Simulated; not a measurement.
# Hf3AlN4: a trial structure relaxed, part 2 of 3

Where does this trial cell of Hf3AlN4 go when cell and atoms are let free?

DFT PBE, scalar-relativistic, plane waves, PAW.

## (3) Rough relaxation on the coarse mesh

input.yaml, as its differences from that of step 2:

```diff
@@ -27 +27,6 @@
   eigenvalues: true
+relax:
+  adjacent_minimum: "off"
+  f_tol: 0.04
+  max_steps: 70
+  cell: { stress_tol: 0.4 }
```

On the command line:

```console
> dft run input.yaml --threads 1 --pin off --max-ram 2560MiB --backend cpu --events-out ev --progress --plain --runs-dir out
```

The program printed:

```text
Warning: RAYON_NUM_THREADS=1 ignored (pool sized by the plan → 1); use --threads N
Engine: dft, x86_64-unknown-linux-gnu
Pseudopotentials: kind: paw
Pseudopotential: Hf, paw, valence charge 26, recommended cutoff 420 eV (normal), Hf.paw
Pseudopotential: Al, paw, valence charge 3, recommended cutoff 420 eV (normal), Al.paw
Pseudopotential: N, paw, valence charge 5, recommended cutoff 420 eV (normal), N.paw
Functional definition: PBE
  parameter kappa = 0.804
  parameter beta = 0.06672455060314922
  exchange = pbe_x(kappa = kappa, mu = beta*pi^2/3)
  correlation = pbe_c(beta = beta)
Crystal: 8 atoms, lattice volume = 115.675 Å³
Basis set: ecut = 420 eV, 2277 PW (Γ), exchange–correlation on 48×48×144 points (8 copies of the dense FFT grid, shifted against one another)
Bands: 61, of which v1, the nominal top of the filled ones, is band 51 counted from 1 (50 counted from 0)
Symmetry: 16 space group operations
Space group: P4/mmm (ITA 123), of the structure as read, at distance tolerance 4.9e-5 Å
k-points: 20 of 72
Non-local potential: Hf, projectors of the file, l = 0: 3, l = 1: 2, l = 2: 2, l = 3: 3
Non-local potential: Al, projectors of the file, l = 0: 2, l = 1: 2, l = 2: 1
Non-local potential: N, projectors of the file, l = 0: 2, l = 1: 2, l = 2: 1
PAW form: soft (Blöchl's): semilocal exchange-correlation on the pseudo side does not see the compensation charge
PAW one-centre angular grid: Hf, 590 points (default); XC on 64 Gauss nodes
PAW one-centre angular grid: Al, 110 points (default); XC on 64 Gauss nodes
PAW one-centre angular grid: N, 110 points (default); XC on 64 Gauss nodes
Initial density: superposition of atomic densities (neutral atoms: chi_scale 0, normalization atom), corrected by the library's trained network
Initial wavefunctions: pseudopotential atomic-orbital guess
Functional: x = pbe(κ = 0.804, μ = 0.2195149727645171), c = pbe(β = 0.06672455060314922)
SCF iter   1: F=—  HF=-49245.145807 eV  |F-HF|=—  |Δ(HF+E_count)|=         —  Δρ=3.56e-3  dr2=2.51e-2  ethr=1.77e-3  ⟨swp⟩=5.0  Hψ=3832  notcnv=0  defer=1
preconditioner: auto → Kerker (q_TF=auto, 2.667 Å⁻¹)  [metal: Δε(μ)=0.076 eV  Ē_g=16.604 eV  σ=0.100 eV  W_gap=0.40  n_scr=48 (ndim 8)  ℏωp=33.7 eV  f_vac=0.000  D(μ)=1.99/eV (n_scr^D=4)]
SCF iter   2: F=—  HF=-49245.143386 eV  |F-HF|=—  |Δ(HF+E_count)|=   2.42e-3  Δρ=1.69e-3  dr2=5.71e-3  ethr=2.48e-5  ⟨swp⟩=2.0  Hψ=1696  notcnv=0  defer=2
SCF iter   3: F=—  HF=-49245.143024 eV  |F-HF|=—  |Δ(HF+E_count)|=   3.62e-4  Δρ=8.23e-4  dr2=2.15e-3  ethr=5.65e-6  ⟨swp⟩=1.2  Hψ=1156  notcnv=0  defer=2
SCF iter   4: F=—  HF=-49245.142883 eV  |F-HF|=—  |Δ(HF+E_count)|=   1.41e-4  Δρ=2.53e-4  dr2=2.14e-4  ethr=2.13e-6  ⟨swp⟩=2.6  Hψ=1930  notcnv=0  defer=2
SCF iter   5: F=—  HF=-49245.142841 eV  |F-HF|=—  |Δ(HF+E_count)|=   4.16e-5  Δρ=1.34e-4  dr2=6.46e-5  ethr=2.12e-7  ⟨swp⟩=2.1  Hψ=1689  notcnv=0  defer=2
SCF iter   6: F=—  HF=-49245.143024 eV  |F-HF|=—  |Δ(HF+E_count)|=   1.83e-4  Δρ=5.41e-5  dr2=9.97e-6  ethr=6.40e-8  ⟨swp⟩=2.0  Hψ=1854  notcnv=0  defer=2
SCF iter   7: F=—  HF=-49245.143023 eV  |F-HF|=—  |Δ(HF+E_count)|=   1.05e-6  Δρ=3.60e-5  dr2=4.61e-6  ethr=9.87e-9  ⟨swp⟩=2.4  Hψ=2157  notcnv=0  defer=2
SCF iter   8: F=—  HF=-49245.143023 eV  |F-HF|=—  |Δ(HF+E_count)|=   4.26e-7  Δρ=1.55e-5  dr2=5.65e-7  ethr=4.57e-9  ⟨swp⟩=2.0  Hψ=1673  notcnv=0  defer=2
SCF iter   9: F=-49245.143022 eV  HF=-49245.143022 eV  |F-HF|=5.02e-8  |Δ(HF+E_count)|=   7.20e-8  Δρ=5.47e-6  dr2=6.38e-8  ethr=9.90e-11  ⟨swp⟩=7.8  Hψ=5363  notcnv=0
SCF 1 converged in 9 iterations: F = -49245.143022 eV  dr2 = 6.38e-8
relax step   1: F+E_penalty+E_count = -49245.14302243 eV  Δ(F+E_penalty+E_count) = +0.000e0 eV  max|allowed force component| = 4.239e-1 eV/Å  Δτ_max = 0.0000 Å  P = -34.472 GPa  Ω = 115.675 Å³  (9 SCF iters, dr2 threshold 1.00e-7 eV, accepted)
Crystal: 8 atoms, lattice volume = 100.013 Å³
Basis set: ecut = 420 eV, 1975 PW (Γ), exchange–correlation on 48×48×144 points (8 copies of the dense FFT grid, shifted against one another)
Initial density: handed on by an earlier stage of this run
Initial wavefunctions: those handed on with the density
iter 1 solved again at ethr=2.54e-3 eV; its pass at ethr=3.10e-3 eV (dr2=2.57e0 eV) is discarded
SCF iter   1: F=—  HF=-49248.343953 eV  |F-HF|=—  |Δ(HF+E_count)|=         —  Δρ=1.87e-2  dr2=2.58e0  ethr=2.54e-3  ⟨swp⟩=1.0  Hψ=5677  notcnv=0
preconditioner: auto → Resta (q_TF=auto, 2.733 Å⁻¹)  ε∞=5.5  [insulator: Δε(μ)=0.156 eV  Ē_g=17.094 eV  σ=0.100 eV  W_gap=0.53  n_scr=32 (ndim 8)  ℏωp=36.2 eV  f_vac=0.000  D(μ)=2.54/eV (n_scr^D=18)  ε∞_Penn≈5.5]
SCF iter   2: F=—  HF=-49248.035463 eV  |F-HF|=—  |Δ(HF+E_count)|=   3.08e-1  Δρ=9.00e-3  dr2=6.28e-1  ethr=2.54e-3  ⟨swp⟩=2.5  Hψ=1577  notcnv=0  defer=1
preconditioner: auto → Kerker (q_TF=auto, 2.733 Å⁻¹)  [metal: Δε(μ)=0.036 eV  Ē_g=17.063 eV  σ=0.100 eV  W_gap=0.20  n_scr=32 (ndim 8)  ℏωp=36.2 eV  f_vac=0.000  D(μ)=3.50/eV (n_scr^D=26)]
SCF iter   3: F=—  HF=-49247.952902 eV  |F-HF|=—  |Δ(HF+E_count)|=   8.26e-2  Δρ=3.37e-3  dr2=8.57e-2  ethr=6.22e-4  ⟨swp⟩=2.5  Hψ=1683  notcnv=0  defer=75
SCF iter   4: F=—  HF=-49247.946171 eV  |F-HF|=—  |Δ(HF+E_count)|=   6.73e-3  Δρ=1.35e-3  dr2=4.21e-3  ethr=8.49e-5  ⟨swp⟩=2.0  Hψ=1392  notcnv=0  defer=77
SCF iter   5: F=—  HF=-49247.945532 eV  |F-HF|=—  |Δ(HF+E_count)|=   6.39e-4  Δρ=6.17e-4  dr2=1.14e-3  ethr=4.17e-6  ⟨swp⟩=2.0  Hψ=1499  notcnv=0  defer=77
SCF iter   6: F=—  HF=-49247.945290 eV  |F-HF|=—  |Δ(HF+E_count)|=   2.42e-4  Δρ=2.36e-4  dr2=1.10e-4  ethr=1.13e-6  ⟨swp⟩=2.0  Hψ=2098  notcnv=0  defer=77
SCF iter   7: F=—  HF=-49247.945183 eV  |F-HF|=—  |Δ(HF+E_count)|=   1.06e-4  Δρ=8.95e-5  dr2=1.54e-5  ethr=1.09e-7  ⟨swp⟩=2.0  Hψ=2189  notcnv=0  defer=74
SCF iter   8: F=—  HF=-49247.945181 eV  |F-HF|=—  |Δ(HF+E_count)|=   1.92e-6  Δρ=3.60e-5  dr2=6.13e-6  ethr=1.53e-8  ⟨swp⟩=2.0  Hψ=1502  notcnv=0  defer=74
SCF iter   9: F=-49247.945181 eV  HF=-49247.945181 eV  |F-HF|=1.86e-7  |Δ(HF+E_count)|=   6.22e-7  Δρ=9.01e-6  dr2=1.68e-7  ethr=7.92e-10  ⟨swp⟩=8.8  Hψ=5426  notcnv=0
SCF 2 converged in 9 iterations: F = -49247.945181 eV  dr2 = 1.68e-7
relax step   2: F+E_penalty+E_count = -49247.94518059 eV  Δ(F+E_penalty+E_count) = -2.802e0 eV  max|allowed force component| = 1.150e0 eV/Å  Δτ_max = 0.0182 Å  P = -19.423 GPa  Ω = 100.013 Å³  energy of the carried Pulay correction = +3.270e-2 eV  (9 SCF iters, dr2 threshold 8.00e-7 eV, accepted)
Crystal: 8 atoms, lattice volume = 86.046 Å³
Basis set: ecut = 420 eV, 1717 PW (Γ), exchange–correlation on 48×48×144 points (8 copies of the dense FFT grid, shifted against one another)
iter 1 solved again at ethr=2.84e-3 eV; its pass at ethr=3.10e-3 eV (dr2=2.87e0 eV) is discarded
SCF iter   1: F=—  HF=-49249.405907 eV  |F-HF|=—  |Δ(HF+E_count)|=         —  Δρ=2.56e-2  dr2=2.87e0  ethr=2.84e-3  ⟨swp⟩=1.1  Hψ=5827  notcnv=0
preconditioner: auto → Kerker (q_TF=auto, 2.802 Å⁻¹)  [metal: Δε(μ)=0.086 eV  Ē_g=17.604 eV  σ=0.100 eV  W_gap=0.45  n_scr=26 (ndim 8)  ℏωp=39.0 eV  f_vac=0.000  D(μ)=1.26/eV (n_scr^D=4)]
SCF iter   2: F=—  HF=-49249.199518 eV  |F-HF|=—  |Δ(HF+E_count)|=   2.06e-1  Δρ=1.28e-2  dr2=1.62e0  ethr=2.84e-3  ⟨swp⟩=2.1  Hψ=1442  notcnv=0
SCF iter   3: F=—  HF=-49249.029584 eV  |F-HF|=—  |Δ(HF+E_count)|=   1.70e-1  Δρ=7.79e-3  dr2=5.35e-1  ethr=1.61e-3  ⟨swp⟩=2.1  Hψ=1559  notcnv=0  defer=56
SCF iter   4: F=—  HF=-49248.949955 eV  |F-HF|=—  |Δ(HF+E_count)|=   7.96e-2  Δρ=4.91e-3  dr2=5.89e-2  ethr=5.29e-4  ⟨swp⟩=2.5  Hψ=2032  notcnv=0  defer=58
SCF iter   5: F=—  HF=-49248.928748 eV  |F-HF|=—  |Δ(HF+E_count)|=   2.12e-2  Δρ=3.01e-3  dr2=1.70e-2  ethr=5.83e-5  ⟨swp⟩=2.0  Hψ=2271  notcnv=0  defer=57
SCF iter   6: F=—  HF=-49248.924336 eV  |F-HF|=—  |Δ(HF+E_count)|=   4.41e-3  Δρ=1.08e-3  dr2=1.43e-3  ethr=1.68e-5  ⟨swp⟩=2.0  Hψ=2131  notcnv=0  defer=57
SCF iter   7: F=—  HF=-49248.924095 eV  |F-HF|=—  |Δ(HF+E_count)|=   2.42e-4  Δρ=5.61e-4  dr2=2.50e-4  ethr=1.41e-6  ⟨swp⟩=2.0  Hψ=2155  notcnv=0  defer=57
SCF iter   8: F=—  HF=-49248.923973 eV  |F-HF|=—  |Δ(HF+E_count)|=   1.22e-4  Δρ=1.55e-4  dr2=3.80e-5  ethr=2.48e-7  ⟨swp⟩=2.0  Hψ=2154  notcnv=0  defer=60
SCF iter   9: F=—  HF=-49248.923920 eV  |F-HF|=—  |Δ(HF+E_count)|=   5.31e-5  Δρ=1.06e-4  dr2=2.00e-5  ethr=3.77e-8  ⟨swp⟩=2.0  Hψ=2157  notcnv=0  defer=60
SCF iter  10: F=—  HF=-49248.923916 eV  |F-HF|=—  |Δ(HF+E_count)|=   3.77e-6  Δρ=5.63e-5  dr2=2.77e-6  ethr=1.98e-8  ⟨swp⟩=2.0  Hψ=1924  notcnv=0  defer=60
SCF iter  11: F=-49248.923915 eV  HF=-49248.923915 eV  |F-HF|=5.27e-7  |Δ(HF+E_count)|=   6.58e-7  Δρ=2.18e-5  dr2=7.56e-7  ethr=7.92e-10  ⟨swp⟩=10.7  Hψ=5683  notcnv=0
the search or the solves at the SCF's close seem to have found levels that the self-consistency loop had missed (the run counts 3). By its estimate they hold under 1e-12 electrons; where the run keeps them, the occupations were computed again with them
SCF 3 converged in 11 iterations: F = -49248.923915 eV  dr2 = 7.56e-7
relax step   3: F+E_penalty+E_count = -49248.92391465 eV  Δ(F+E_penalty+E_count) = -9.787e-1 eV  max|allowed force component| = 6.778e-1 eV/Å  Δτ_max = 0.1664 Å  P = +10.624 GPa  Ω = 86.046 Å³  energy of the carried Pulay correction = +6.616e-2 eV  (11 SCF iters, dr2 threshold 8.00e-7 eV, accepted)
[... 16 lines left out ...]
relax step   4: F+E_penalty+E_count = -49249.05802244 eV  Δ(F+E_penalty+E_count) = -1.341e-1 eV  max|allowed force component| = 2.449e-1 eV/Å  Δτ_max = 0.0410 Å  P = -1.360 GPa  Ω = 89.842 Å³  energy of the carried Pulay correction = +5.661e-2 eV  (10 SCF iters, dr2 threshold 8.00e-7 eV, accepted)
[... 14 lines left out ...]
relax step   5: F+E_penalty+E_count = -49249.06713403 eV  Δ(F+E_penalty+E_count) = -9.112e-3 eV  max|allowed force component| = 1.532e-1 eV/Å  Δτ_max = 0.0329 Å  P = -0.027 GPa  Ω = 89.363 Å³  energy of the carried Pulay correction = +5.780e-2 eV  (8 SCF iters, dr2 threshold 8.00e-7 eV, accepted)
[... 13 lines left out ...]
relax step   6: F+E_penalty+E_count = -49249.06806636 eV  Δ(F+E_penalty+E_count) = -9.323e-4 eV  max|allowed force component| = 1.074e-1 eV/Å  Δτ_max = 0.0098 Å  P = +0.365 GPa  Ω = 89.225 Å³  energy of the carried Pulay correction = +5.814e-2 eV  (8 SCF iters, dr2 threshold 8.00e-7 eV, accepted)
[... 11 lines left out ...]
relax step   7: F+E_penalty+E_count = -49249.06878394 eV  Δ(F+E_penalty+E_count) = -7.176e-4 eV  max|allowed force component| = 1.907e-3 eV/Å  Δτ_max = 0.0074 Å  P = -0.027 GPa  Ω = 89.358 Å³  energy of the carried Pulay correction = +5.781e-2 eV  (7 SCF iters, dr2 threshold 8.00e-7 eV, accepted)
[... 13 lines left out ...]
relax step   8: F+E_penalty+E_count = -49249.04630257 eV  Δ(F+E_penalty+E_count) = +2.248e-2 eV  max|allowed force component| = 2.842e-3 eV/Å  Δτ_max = 0.0000 Å  P = -0.361 GPa  Ω = 89.358 Å³  stress off target by 4.18e-1 GPa  SCF on the basis re-selected at this cell (its energy is not comparable with the rows above)  (8 SCF iters)
[... 11 lines left out ...]
relax step   9: F+E_penalty+E_count = -49249.04684103 eV  Δ(F+E_penalty+E_count) = -5.385e-4 eV  max|allowed force component| = 9.133e-4 eV/Å  Δτ_max = 0.0003 Å  P = -0.003 GPa  Ω = 89.232 Å³  energy of the carried Pulay correction = +3.928e-4 eV  (6 SCF iters, dr2 threshold 4.36e-7 eV, accepted)
iter 1 solved again at ethr=2.11e-8 eV; its pass at ethr=3.10e-3 eV (dr2=2.13e-5 eV) is discarded
SCF iter   1: F=—  HF=-49249.046681 eV  |F-HF|=—  |Δ(HF+E_count)|=         —  Δρ=1.45e-5  dr2=2.32e-7  ethr=2.11e-8  ⟨swp⟩=3.5  Hψ=7540  notcnv=0
preconditioner: auto → Kerker (q_TF=auto, 2.785 Å⁻¹)  [metal: Δε(μ)=0.084 eV  Ē_g=17.441 eV  σ=0.100 eV  W_gap=0.44  n_scr=26 (ndim 8)  ℏωp=38.3 eV  f_vac=0.001  D(μ)=1.85/eV (n_scr^D=4)]
SCF iter   2: F=—  HF=-49249.046448 eV  |F-HF|=—  |Δ(HF+E_count)|=   2.33e-4  Δρ=8.39e-6  dr2=1.02e-7  ethr=2.30e-10  ⟨swp⟩=3.0  Hψ=2429  notcnv=0
SCF iter   3: F=—  HF=-49249.046448 eV  |F-HF|=—  |Δ(HF+E_count)|=   1.91e-9  Δρ=4.89e-6  dr2=6.13e-8  ethr=1.01e-10  ⟨swp⟩=1.0  Hψ=1220  notcnv=0
SCF iter   4: F=—  HF=-49249.046448 eV  |F-HF|=—  |Δ(HF+E_count)|=   4.86e-9  Δρ=2.72e-6  dr2=1.60e-8  ethr=6.07e-11  ⟨swp⟩=2.0  Hψ=1906  notcnv=0
SCF iter   5: F=—  HF=-49249.046448 eV  |F-HF|=—  |Δ(HF+E_count)|=   2.74e-9  Δρ=2.03e-6  dr2=8.60e-9  ethr=1.59e-11  ⟨swp⟩=2.2  Hψ=2074  notcnv=0
SCF iter   6: F=-49249.046448 eV  HF=-49249.046448 eV  |F-HF|=1.31e-9  |Δ(HF+E_count)|=  5.02e-10  Δρ=7.06e-7  dr2=1.52e-9  ethr=5.07e-12  ⟨swp⟩=4.9  Hψ=4237  notcnv=0
SCF 10 converged in 6 iterations: F = -49249.046448 eV  dr2 = 1.52e-9
relax step  10: F+E_penalty+E_count = -49249.04644817 eV  Δ(F+E_penalty+E_count) = +3.929e-4 eV  max|allowed force component| = 5.445e-4 eV/Å  Δτ_max = 0.0000 Å  P = -0.007 GPa  Ω = 89.232 Å³  stress off target by 1.81e-2 GPa  SCF on the basis re-selected at this cell (its energy is not comparable with the rows above)  (6 SCF iters)
basis re-selected at this cell: Δ(F+E_penalty+E_count) = +3.929e-4 eV, ΔP = -0.004 GPa vs the last step (what re-selecting the basis moved, of the pressure what is left beyond the Pulay correction that the steps carried, after the strain that the cell walked since its last selection, with what the two solves' SCF thresholds leave and, on support functions, any second-order correction that the steps lacked; it is no measure of the basis error at this ecutwfc). This SCF's stress stands 1.81e-2 GPa from its target on what of the cell is left free (relax.cell.stress_tol is 4.00e-1 GPa) and its largest allowed force component is 5.45e-4 eV/Å (relax.f_tol is 4.00e-2 eV/Å): within both
SCF converged after 6 iterations
Free energy (F): -49249.046448 eV
Harris-Foulkes:  -49249.046448 eV  (|F-HF|=1.31e-9)
Internal energy: -49249.037215 eV  (E = F + TS)
E sigma→0 (E₀):  -49249.041832 eV
Entropy (-TS):   -0.009233 eV (-1.154 meV/atom)
Fermi energy:    21.093673 eV
--- Per-component energies (eV) ---
  E_band       = 382.074285
  E_kinetic    = 1827.644938
  E_local      = -18865.774099  (includes V_loc(G=0)·N_el)
  E_nonlocal   = -3541.576005
  E_hartree    = 8956.968046
  E_xc         = -1186.461815
  E_vxc        = -1142.239597  (∫ρ·V_xc dr)
  E_paw        = -21758.673638  (= ΣΔE_a)
  E_vpaw       = 4190.087389  (= ΣTr[D̂ρ^β])
  E_aug_tail   = 0.000379  (compensation charges beyond the density's cutoff)
  E_ewald      = -14681.165020
  E_smearing   = -0.009233  (= −TS)
  E_closure    = -0.000000  (closes the sum)
  Σ components = -49249.046448   (vs F -49249.046448, Δ=0.00e0)
--- Forces (eV/Å), atoms counted from 1 ---
  atom   1  Hf    -0.00000000     0.00000000     0.00000000
  atom   2  Hf    -0.00000000     0.00000000    -0.00042091
  atom   3  Hf     0.00000000     0.00000000     0.00042091
  atom   4  Al     0.00000000     0.00000000     0.00000000
  atom   5  N      0.00000000     0.00000000    -0.00054453
  atom   6  N      0.00000000    -0.00000000    -0.00000000
  atom   7  N     -0.00000000     0.00000000     0.00054453
  atom   8  N     -0.00000000    -0.00000000    -0.00000000
  max |Σ_I F_I| component: 8.96e-28 eV/Å
--- Stress (GPa, compression-positive) ---
       -0.001652       0.000000       0.000000
        0.000000      -0.001652       0.000000
        0.000000       0.000000      -0.018054
  P = ⅓ Tr σ = -0.0071 GPa (-0.071 kbar)
--- Band table (eV; the first three rows and the last of 20) ---
  k-point 0: bands = ["-41.7303", "-41.7092", "-41.6553", "-10.8501", "-10.6132", "-10.4015", "-10.4015", "-10.2932", "-10.2932", "-10.2458", "-10.1545", "-10.1545", "3.2557", "4.2671", "4.3145", "5.4200", "8.3385", "8.3412", "8.3412", "8.3690", "8.3690", "8.3695", "8.3855", "8.3855", "8.3913", "8.4003", "8.4080", "8.4130", "8.4164", "8.4164", "8.4214", "8.4336", "8.4338", "8.4338", "8.4566", "8.4566", "8.4578", "14.0269", "14.3214", "14.6911", "16.5094", "16.5094", "17.2835", "17.2835", "17.4023", "17.5833", "17.5833", "18.3399", "18.4349", "18.4349", "18.5882", "19.8339", "21.1613", "21.1613", "21.6274", "23.2701", "23.5861", "24.0703", "24.3338", "24.4518", "24.6266"]
  k-point 1: bands = ["-41.7303", "-41.7093", "-41.6553", "-10.8615", "-10.5899", "-10.4011", "-10.4011", "-10.2940", "-10.2940", "-10.2582", "-10.1542", "-10.1542", "3.5942", "3.7020", "4.4540", "5.4895", "8.3386", "8.3415", "8.3415", "8.3687", "8.3687", "8.3691", "8.3856", "8.3856", "8.3894", "8.3919", "8.4002", "8.4180", "8.4180", "8.4215", "8.4307", "8.4307", "8.4333", "8.4345", "8.4578", "8.4581", "8.4581", "13.7388", "14.4304", "15.8150", "16.5477", "16.5477", "16.7403", "17.2438", "17.2438", "17.4370", "17.6797", "17.6797", "18.2016", "18.2016", "18.4710", "19.9546", "21.6738", "21.6738", "22.5273", "23.2699", "23.2807", "23.7414", "23.7414", "24.0402", "24.3559"]
  k-point 2: bands = ["-41.7207", "-41.7035", "-41.6536", "-10.8255", "-10.7122", "-10.4746", "-10.4728", "-10.3673", "-10.2751", "-10.2642", "-10.2069", "-10.1520", "3.6307", "4.6027", "4.6218", "5.5806", "8.3446", "8.3515", "8.3583", "8.3758", "8.3841", "8.3844", "8.3846", "8.3963", "8.3989", "8.4008", "8.4081", "8.4102", "8.4202", "8.4257", "8.4262", "8.4316", "8.4357", "8.4361", "8.4423", "8.4571", "8.4589", "13.5211", "14.0298", "14.5028", "15.5088", "16.1361", "16.1640", "16.2366", "16.5362", "16.7527", "17.0502", "17.8042", "17.9308", "19.1489", "19.9949", "21.0322", "21.3558", "21.4415", "22.1912", "24.1864", "24.3177", "24.5541", "25.1932", "25.2329", "25.2397"]
  k-point 19: bands = ["-41.6641", "-41.6641", "-41.6305", "-10.9012", "-10.9012", "-10.7226", "-10.7226", "-10.5155", "-10.5155", "-10.4796", "-10.4732", "-10.4346", "4.5723", "4.7034", "4.7685", "6.2653", "8.3798", "8.3804", "8.3804", "8.3818", "8.3833", "8.3862", "8.3862", "8.3909", "8.3909", "8.4196", "8.4196", "8.4197", "8.4197", "8.4315", "8.4315", "8.4346", "8.4346", "8.4347", "8.4398", "8.4534", "8.4651", "13.5261", "13.5261", "15.1905", "15.2187", "15.6593", "15.6593", "15.8445", "16.1696", "16.1696", "16.5696", "16.5696", "16.7307", "18.8015", "18.8015", "21.3205", "21.3205", "23.4934", "25.3808", "25.7720", "25.7720", "26.1166", "26.4411", "26.6835", "26.6866"]
--- Relaxed structure (8 steps of the walk, 8 accepted, 2 SCFs on fresh bases) ---
  F+E_penalty+E_count = -49249.04644817 eV   max|allowed force component| = 5.445e-4 eV/Å   (the final SCF, on the basis selected at the relaxed cell)
  cell:  # Å, volume = 89.2322 Å³
    - [3.1684520297565526, 5.489909934645385e-34, 0.0]
    - [5.489909934645385e-34, 3.1684520297565526, 0.0]
    - [0.0, 0.0, 8.888480387349318]
  atoms:
    - { symbol: Hf, position: [1.6809394547511483e-33, 1.3566848221094643e-34, 5.562930555495689e-20] }
    - { symbol: Hf, position: [0.49999999999999994, 0.49999999999999994, 0.24978655183336818] }
    - { symbol: Hf, position: [0.49999999999999994, 0.49999999999999994, 0.7502134481666318] }
    - { symbol: Al, position: [3.030172814101617e-33, -1.019048945447276e-34, 0.5] }
    - { symbol: N, position: [6.9095940248457015e-34, -1.7887604831896941e-34, 0.27329834937456127] }
    - { symbol: N, position: [0.49999999999999994, 0.49999999999999994, 0.5] }
    - { symbol: N, position: [7.398169788164471e-34, -2.137041306650448e-34, 0.7267016506254388] }
    - { symbol: N, position: [0.49999999999999994, 0.49999999999999994, 5.562930555495689e-20] }
```

It took 3.4 min on 1 thread of Intel Xeon at 2.50GHz (Skylake/Cascade Lake), shared host; peak memory 0.48 GiB.

Step by step:

| step | energy from step 1 (eV/cell) | largest force component (eV/Å) | pressure (GPa) | volume (Å³) |
| --- | --- | --- | --- | --- |
| 1 | 0.0000 | 0.4239 | -34.47 | 115.68 |
| 2 | -2.8022 | 1.1496 | -19.42 | 100.01 |
| 3 | -3.7809 | 0.6778 | 10.62 | 86.05 |
| 4 | -3.9150 | 0.2449 | -1.36 | 89.84 |
| 5 | -3.9241 | 0.1532 | -0.03 | 89.36 |
| 6 | -3.9250 | 0.1074 | 0.37 | 89.22 |
| 7 | -3.9258 | 0.0019 | -0.03 | 89.36 |
| 8 | -3.9033 | 0.0028 | -0.36 | 89.36 |
| 9 | -3.9038 | 0.0009 | 0.00 | 89.23 |
| 10 | -3.9034 | 0.0005 | -0.01 | 89.23 |

Step 1 is the start. Steps 8, 10 each repeat the geometry before them on a plane-wave basis chosen anew, so the energy can jump there without any move.

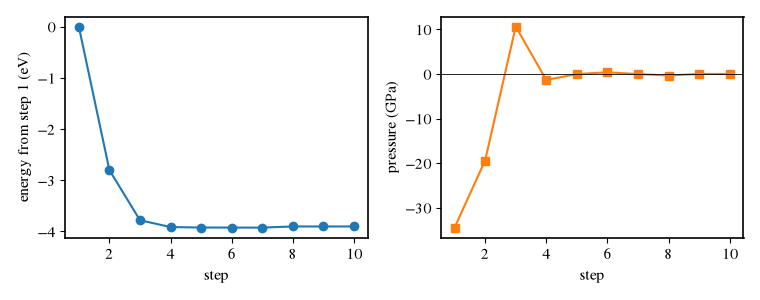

Energy and pressure along the relaxation.

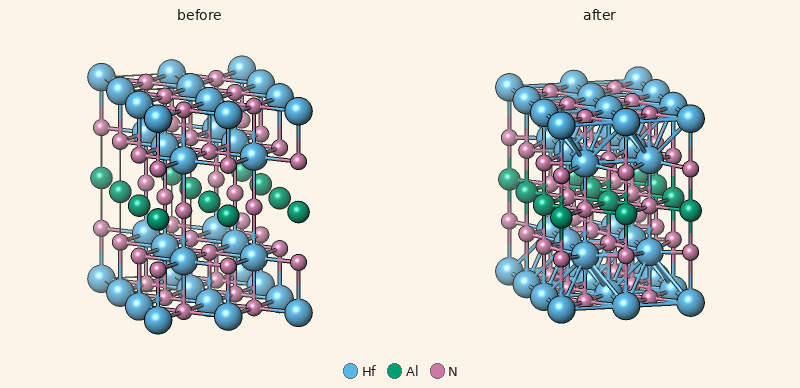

The structure before (left) and after (right) the relaxation, drawn at the same scale.

|  | before | after | change |
| --- | --- | --- | --- |
| a (Å) | 3.445 | 3.168 | -8.0 % |
| b (Å) | 3.445 | 3.168 | -8.0 % |
| c (Å) | 9.745 | 8.888 | -8.8 % |
| volume (Å³/atom) | 14.46 | 11.15 | -22.9 % |
| shortest distance (Å) | 2.436 | 2.015 | -17.3 % |
| space group (0.01 Å) | P4/mmm | P4/mmm | same |

Forces and stress were held to the start's 16 operations: a distortion of lower symmetry was not tested.

(Continued in part 3 of 3.)
